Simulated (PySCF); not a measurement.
# C2H11NSi3: runs on many settings, part 2 of 3

PySCF 2.14.0. Atoms count from 0. The steps go on from the part before.

## 5. Indirect couplings: PBE0/pcSseg-1

What the job is given:

```
{"job": {"kind": "j", "xc": "PBE0", "basis": "pcSseg-1", "scf": {"aux": "def2-universal-jkfit"}}, "charge": 0, "multiplicity": 1}
Si     2.315700    -0.608279     0.878245
N      1.639623     0.587296    -0.172215
Si    -0.024764     0.833590    -0.595319
C     -0.987145    -0.807055    -0.820521
Si    -2.010797    -0.494185     0.767606
C     -1.157010     1.215246     0.905904
H      2.292267    -1.931088     0.241475
H      1.545899    -0.650268     2.122387
H      3.698522    -0.188216     1.115128
H      2.293534     1.216654    -0.602606
H     -0.018168     1.794157    -1.703757
H     -0.371681    -1.701833    -0.800938
H     -1.582380    -0.856022    -1.728389
H     -1.712035    -1.411964     1.871244
H     -3.463034    -0.439130     0.562319
H     -1.829304     2.056070     0.756920
H     -0.636225     1.397056     1.842071
```

Level: PBE0/pcSseg-1 indirect spin-spin coupling, non-relativistic, gas phase.

The program printed:

```text
final grid: 128280 points
cycle   1  E = -1005.4358406141  dE =  3.496e-01  |g| = 6.162e-01  |ddm| = 3.736e+00
cycle   2  E = -1005.3676771764  dE =  6.816e-02  |g| = 7.988e-01  |ddm| = 1.243e+00
cycle   3  E = -1005.5237050280  dE = -1.560e-01  |g| = 6.592e-02  |ddm| = 8.033e-01
cycle   4  E = -1005.5245296340  dE = -8.246e-04  |g| = 3.212e-02  |ddm| = 9.595e-02
cycle   5  E = -1005.5247639808  dE = -2.343e-04  |g| = 7.924e-03  |ddm| = 3.417e-02
cycle   6  E = -1005.5247790480  dE = -1.507e-05  |g| = 1.389e-03  |ddm| = 9.811e-03
cycle   7  E = -1005.5247795750  dE = -5.270e-07  |g| = 2.062e-04  |ddm| = 1.897e-03
cycle   8  E = -1005.5247795846  dE = -9.650e-09  |g| = 4.671e-05  |ddm| = 2.753e-04
cycle   9  E = -1005.5247795852  dE = -5.509e-10  |g| = 1.254e-05  |ddm| = 7.360e-05
converged SCF energy = -1005.5247795852

Indirect spin-spin couplings (Hz)
  i      j    bonds     total        FC       PSO       DSO        SD
  0 Si   1 N    1     18.166    19.928    -2.230     0.043     0.424
  0 Si   2 Si   2     -1.031    -1.012     0.088    -0.013    -0.094
  0 Si   3 C    3     -0.347    -0.344     0.002    -0.011     0.006
  0 Si   5 C    3      0.171     0.166    -0.007     0.001     0.011
  0 Si   6 H    1   -201.952  -202.200     0.852    -0.243    -0.361
  0 Si   7 H    1   -201.878  -202.096     0.844    -0.262    -0.364
  0 Si   8 H    1   -199.214  -199.446     0.794    -0.226    -0.336
  0 Si   9 H    2      2.070     1.248     0.574     0.301    -0.052
  0 Si  10 H    3     -5.896    -5.933    -0.187     0.285    -0.061
  0 Si  13 H    5     -0.354    -0.355     0.042    -0.066     0.025
  1 N    2 Si   1     14.843    17.248    -2.778     0.055     0.317
  1 N    3 C    2     -2.062    -2.005    -0.011    -0.002    -0.043
  1 N    4 Si   3      0.423     0.423    -0.028    -0.010     0.037
  1 N    5 C    2     -2.236    -2.154    -0.014    -0.001    -0.067
  1 N    6 H    2     -3.518    -3.563    -0.030     0.078    -0.003
  1 N    7 H    2     -3.892    -3.942    -0.017     0.063     0.005
  1 N    8 H    2     -1.685    -1.757    -0.010     0.057     0.025
  1 N    9 H    1    -76.610   -72.267    -3.345    -0.475    -0.523
  1 N   10 H    2     -3.575    -3.718     0.077     0.041     0.026
  1 N   11 H    3     -0.968    -0.947     0.035    -0.065     0.010
  1 N   12 H    3     -1.452    -1.498    -0.058     0.115    -0.011
  1 N   14 H    4     -0.266    -0.344    -0.053     0.129     0.003
  1 N   15 H    3     -1.286    -1.343    -0.048     0.116    -0.011
  1 N   16 H    3     -0.864    -0.845     0.051    -0.064    -0.007
  2 Si   3 C    1    -53.365   -52.854     0.874    -0.123    -1.263
  2 Si   4 Si   2    -14.950   -15.020    -0.114     0.017     0.167
  2 Si   5 C    1    -53.354   -52.898     0.886    -0.122    -1.221
  2 Si   6 H    3      0.342     0.267    -0.004     0.067     0.012
  2 Si   7 H    3     -0.432    -0.505     0.061    -0.011     0.024
  2 Si   8 H    3     -6.702    -6.741    -0.161     0.257    -0.057
  2 Si   9 H    2      1.086    -0.021     0.899     0.211    -0.003
  2 Si  10 H    1   -216.792  -217.090     1.049    -0.394    -0.357
  2 Si  11 H    2      7.363     7.672    -0.133     0.033    -0.209
  2 Si  12 H    2      6.471     6.761    -0.086     0.043    -0.247
  2 Si  13 H    3     -2.338    -2.624     0.061     0.179     0.046
  2 Si  14 H    3     -4.733    -5.021     0.033     0.219     0.036
  2 Si  15 H    2      6.023     6.284    -0.070     0.044    -0.235
  2 Si  16 H    2      7.580     7.900    -0.148     0.041    -0.213
  3 C    4 Si   1    -49.774   -48.885     0.565    -0.102    -1.351
  3 C    5 C    2     17.460    17.644    -0.217     0.033         -
  3 C    7 H    4      0.487     0.463    -0.034     0.057         -
  3 C    8 H    4     -0.189    -0.052     0.127    -0.265         -
  3 C    9 H    3      1.358     1.491     0.267    -0.399         -
  3 C   10 H    2      3.783     3.969     0.052    -0.238         -
  3 C   11 H    1    135.343   132.555     1.844     0.944         -
  3 C   12 H    1    133.984   131.173     1.906     0.905         -
  3 C   13 H    2      2.184     2.314     0.068    -0.198         -
  3 C   14 H    2      2.003     2.134     0.084    -0.216         -
  3 C   15 H    3      2.853     3.004     0.092    -0.244         -
  3 C   16 H    3      4.146     4.318     0.131    -0.303         -
  4 Si   5 C    1    -49.722   -48.905     0.624    -0.101    -1.339
  4 Si   7 H    5     -0.566    -0.549     0.066    -0.127     0.045
  4 Si   8 H    5     -0.173    -0.286    -0.080     0.178     0.015
  4 Si   9 H    4      0.678     0.516    -0.171     0.296     0.037
  4 Si  10 H    3     -4.432    -4.707    -0.031     0.265     0.040
  4 Si  11 H    2      6.924     7.143    -0.081     0.087    -0.225
  4 Si  12 H    2      7.210     7.428    -0.100     0.099    -0.217
  4 Si  13 H    1   -202.988  -203.204     0.827    -0.272    -0.340
  4 Si  14 H    1   -202.097  -202.334     0.829    -0.257    -0.335
  4 Si  15 H    2      7.161     7.362    -0.087     0.098    -0.213
  4 Si  16 H    2      7.113     7.325    -0.077     0.094    -0.228
  5 C    6 H    4      0.211     0.297     0.075    -0.161         -
  5 C    9 H    3     -0.259    -0.164     0.221    -0.316         -
  5 C   10 H    2      5.622     5.816     0.036    -0.230         -
  5 C   11 H    3      3.963     4.137     0.125    -0.299         -
  5 C   12 H    3      2.896     3.049     0.092    -0.246         -
  5 C   13 H    2      2.121     2.253     0.069    -0.201         -
  5 C   14 H    2      1.908     2.041     0.084    -0.217         -
  5 C   15 H    1    131.951   129.120     1.934     0.897         -
  5 C   16 H    1    137.167   134.436     1.808     0.923         -
  6 H    7 H    2      8.476     9.586     0.776    -1.886         -
  6 H    8 H    2      2.788     3.997     0.857    -2.065         -
  6 H    9 H    3     -0.518     0.153     1.239    -1.909         -
  6 H   10 H    4     -0.748    -0.230     0.563    -1.081         -
  6 H   11 H    5      0.800     0.055    -1.283     2.028         -
  6 H   13 H    6      0.169     0.012    -0.170     0.327         -
  6 H   14 H    6     -0.389    -0.006     0.391    -0.774         -
  6 H   15 H    5     -0.472    -0.063     0.732    -1.142         -
  6 H   16 H    5     -0.398    -0.044     0.305    -0.660         -
  7 H    8 H    2     -0.543     0.730     0.863    -2.135         -
  7 H    9 H    3      3.467     4.330     1.632    -2.495         -
  7 H   10 H    4     -0.946    -0.250     0.716    -1.411         -
  7 H   11 H    5      0.213     0.075    -0.334     0.472         -
  7 H   13 H    6      0.910     0.241    -0.731     1.401         -
  7 H   14 H    6     -0.188     0.217     0.349    -0.755         -
  7 H   16 H    5      0.807     0.103    -1.119     1.824         -
  8 H    9 H    3      3.999     3.816    -0.270     0.453         -
  8 H   10 H    4      0.433     0.875     0.604    -1.046         -
  8 H   11 H    5     -0.578    -0.021     0.352    -0.909         -
  8 H   12 H    5     -0.516    -0.050     0.701    -1.167         -
  8 H   13 H    6     -0.311     0.046     0.303    -0.660         -
  8 H   14 H    6     -0.388     0.124     0.512    -1.023         -
  8 H   15 H    5     -0.401    -0.041     0.616    -0.976         -
  8 H   16 H    5     -0.267    -0.013     0.102    -0.356         -
  9 H   10 H    3      2.756     2.548    -0.410     0.619         -
  9 H   12 H    4      0.321     0.731     1.020    -1.430         -
  9 H   13 H    5     -0.285     0.099     0.884    -1.267         -
  9 H   14 H    5     -0.603    -0.057     0.855    -1.401         -
 10 H   11 H    3      0.387     1.052     0.967    -1.632         -
 10 H   12 H    3      2.690     2.701     0.004    -0.015         -
 10 H   13 H    4      0.366     1.244     0.827    -1.705         -
 10 H   14 H    4      1.814     2.279     0.441    -0.906         -
 10 H   15 H    3      2.262     2.260    -0.004     0.006         -
 10 H   16 H    3      0.179     0.829     0.966    -1.616         -
 11 H   12 H    2    -16.814   -17.453     2.474    -1.835         -
 11 H   13 H    3      4.336     4.257    -0.087     0.166         -
 11 H   14 H    3      1.656     2.326     0.998    -1.668         -
 11 H   15 H    4     -2.083    -1.540     1.341    -1.884         -
 11 H   16 H    4      3.557     3.906     0.837    -1.186         -
 12 H   13 H    3      2.997     3.748     1.105    -1.855         -
 12 H   14 H    3      4.371     4.337    -0.036     0.070         -
 12 H   15 H    4      2.503     2.746     0.573    -0.816         -
 12 H   16 H    4     -2.087    -1.542     1.347    -1.892         -
 13 H   14 H    2      5.204     6.323     0.812    -1.932         -
 13 H   15 H    3      3.020     3.775     1.106    -1.861         -
 13 H   16 H    3      4.260     4.194    -0.069     0.135         -
 14 H   15 H    3      4.386     4.351    -0.039     0.074         -
 14 H   16 H    3      1.597     2.270     1.003    -1.675         -
 15 H   16 H    2    -16.842   -17.462     2.482    -1.861         -
```

It took 64 s on 1 thread of Intel Xeon Platinum 8488C, shared host; peak memory 0.9 GiB.

This basis has no tight s functions, so the Fermi-contact terms are rough.

Couplings of 1 Hz or more over one to four bonds, nine at most for each number, with means over like pairs (isotopes 13C, 1H, 15N, 29Si):

```csv
pair,bonds,J (Hz),Fermi contact (Hz),dihedral (°)
Si2–H10,1,-216.8,-217.1,–
Si4–H13,1,-203.0,-203.2,–
Si4–H14,1,-202.1,-202.3,–
Si0–H6,1,-201.0,-201.2,–
C3–H11,1,136.3,133.5,–
C3–H12,1,133.0,130.1,–
N1–H9,1,-76.6,-72.3,–
Si2–C3,1,-53.4,-52.9,–
C3–Si4,1,-49.7,-48.9,–
C3–C5,2,17.5,17.6,–
H11–H12,2,-16.8,-17.5,–
Si2–Si4,2,-14.9,-15.0,–
Si2–H11,2,7.5,7.8,–
Si4–H12,2,7.2,7.4,–
Si4–H11,2,7.0,7.2,–
Si2–H12,2,6.2,6.5,–
H13–H14,2,5.2,6.3,–
C3–H10,2,4.7,4.9,–
Si0–H10,3,-5.9,-5.9,-169
Si2–H14,3,-4.7,-5.0,–
Si4–H10,3,-4.4,-4.7,–
H12–H14,3,4.4,4.3,3
H11–H13,3,4.3,4.2,7
C3–H16,3,4.1,4.2,–
H12–H13,3,3.0,3.8,131
C3–H15,3,2.9,3.0,–
H9–H10,3,2.8,2.5,10
H11–H16,4,3.6,3.9,–
H12–H15,4,2.5,2.7,–
H11–H15,4,-2.1,-1.5,–
H10–H14,4,1.8,2.3,–
```

The spin-dipole term was solved for some atoms only; pairs without it lack that part.

Quadrupole couplings from the field gradients of the same density:

```csv
atom,isotope,eQq/h (MHz),η
N1,14N,-3.683,0.43
```

Joined with the shifts from before (KT2/cc-pVDZ, unscaled), the couplings predict the line list below for 500 MHz.

¹H NMR δ 5.85 (q, J = 2.3 Hz, 1H), 5.03 (s, 3H), 4.90 (m, 1H), 4.81 (m, 1H), 1.17 (m, 2H), 1.16 (m, 2H), 0.44 (br s, 1H).

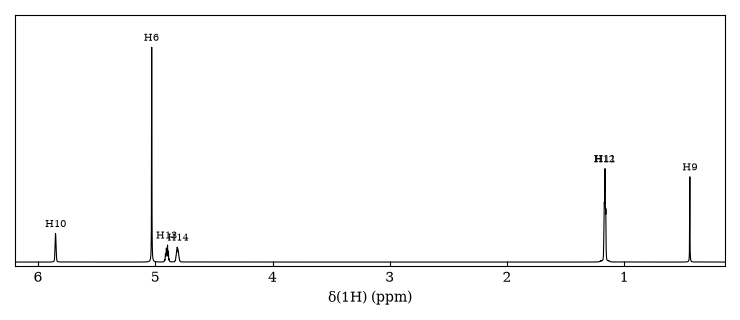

Simulated proton spectrum at 500 MHz, by exact diagonalisation of each spin system; lines 1.2 Hz wide, exchangeable protons uncoupled.

(Continued in part 3 of 3.)
